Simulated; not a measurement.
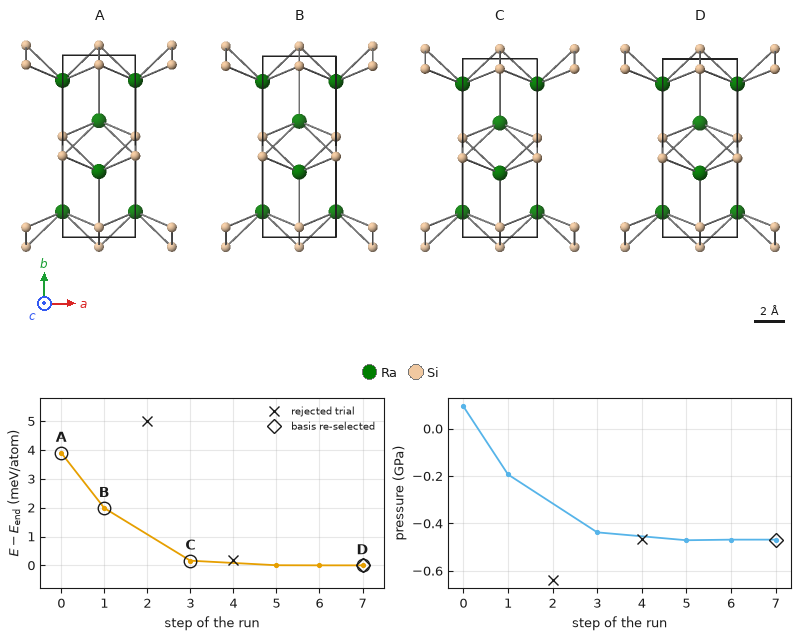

Frames of a relaxation of solid RaSi (built on the CrB type) (coarse preliminary run), marked on the history of the run. Style: ball-and-stick. Shown: the conventional cell (2 times the calculation's cell), along the c axis. Lengths and directions refer to the drawn axes.

Case: volume 32.793 Å^3/atom.

The calculation used DFT PBEsol, scalar-relativistic, plane waves, PAW.

The input:
```yaml
crystal:
  lattice:
    - [2.4954144361, -6.2359868536, 0.0]
    - [2.4954144361, 6.2359868536, 0.0]
    - [0.0, 0.0, 4.2146140846]
  atoms:
    - { symbol: Ra, position: [0.8605738036, 0.1394261964, 0.25] }
    - { symbol: Ra, position: [0.1394261964, 0.8605738036, 0.75] }
    - { symbol: Si, position: [0.5535919466, 0.4464080534, 0.25] }
    - { symbol: Si, position: [0.4464080534, 0.5535919466, 0.75] }
basis:
  ecutwfc: 600
  ecutrho_ratio: 5
kpoints:
  mp_grid: { grid: [4, 4, 4] }
hamiltonian:
  xc: pbesol
scf:
  occupations: { method: gaussian, width: 0.05 }
output:
  forces: true
  stress: true
  eigenvalues: true
relax:
  f_tol: 0.01
  max_steps: 40
  cell: { stress_tol: 0.1, fix: [volume] }
```

Launched with:
```bash
dft run input.yaml --threads 4 --pin off --max-ram 8192MiB --backend cpu --events-out ev --progress --plain --runs-dir out
```

Question: Describe the path.

Answer: The largest moves relative to the cell, 0.039 Å, are those of Si3 and Si4. Si3 goes along −b. By element the largest moves are Si 0.039 Å, Ra 0.009 Å. The drawn cell changes at constant volume: a 4.991 → 5.129 Å (+2.8 %), b 12.472 → 12.202 Å (−2.2 %), c 4.215 → 4.192 Å (−0.5 %). Among the contacts that change: Ra1–Si3 3.829 → 3.698 Å, Ra1–Si3 (another image) 3.467 → 3.514 Å, Ra1–Si4 3.437 → 3.465 Å, Si3–Si4 2.496 → 2.513 Å. The space group stays Cmcm (No. 63). The energy falls by 3.9 meV per atom in 4 accepted moves (7 points after the start). The largest force component goes from 0.12 to 0.0021 eV/Å. Pressure: 0.09 GPa at the start and −0.47 GPa at the end. The line search rejected the trial steps at points 2, 4 of the run, counted from 0. At 1 point the geometry stayed and the basis and grid were re-selected for the new cell (energy shift of less than 0.05 meV per atom at most each time). The run took of the order of 3 core-minutes on a shared host. Energy changes below include the shifts from bases selected anew. From step 0 to 1: energy −1.9 meV per atom. From step 1 to 3: Si atoms move most (0.02 Å), energy −1.8 meV per atom. From step 3 to 7: energy −0.2 meV per atom.

```
step  E − E(0), meV/atom  largest force component, eV/Å  pressure, GPa                      note
   0                0.00                         0.1155           0.09                          
   1               -1.91                         0.0691          -0.19                          
   2                1.11                         0.2762          -0.64                  rejected
   3               -3.74                         0.0559          -0.44                          
   4               -3.73                         0.0378          -0.47                  rejected
   5               -3.90                         0.0100          -0.47                          
   6               -3.90                         0.0021          -0.47                          
   7               -3.90                         0.0021          -0.47  same geometry, new basis
```

Limits of the set-up: the k-point mesh may be coarse for a cell with partly filled bands.
